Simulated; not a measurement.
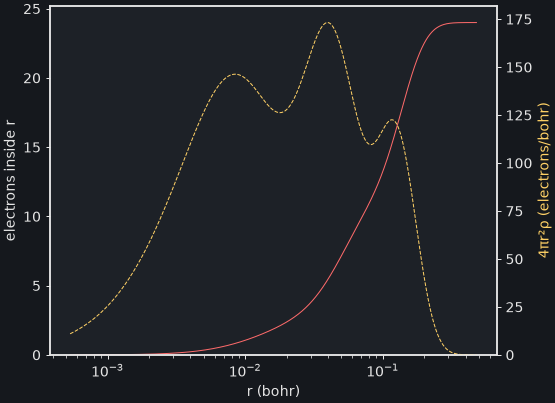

The plutonium ion Pu⁷⁰⁺; electrons: [Ar] 3d6 (3d3/2: 4, 3d5/2: 2). Computed with the in-house radial solver: Dirac Kohn-Sham, PBEsol, spin-unpolarised, spherical densities, finite nucleus.

```
Z 94
configuration [Ar] 3d6
relativity Dirac
functional pbe_sol,pbe_sol
spin unpolarised
j_filling energy
nucleus finite rms 5.8948 fm
c 137.035999084
```

The plot shows the number of electrons inside radius r (solid) and the radial density 4πr²ρ (dashed).

**Describe it and give its main numbers.**

The count levels off at 24 electrons. Half of them lie within 0.0892 bohr, 90 % within 0.182 bohr and 99 % within 0.261 bohr. The radial density has minima at 0.0179 and 0.0818 bohr, where the count stands at 2.1 and 11.2; these part the shells that the density resolves.

Timing: the run behind this took 0.07 s of wall time on one thread (processor not recorded).
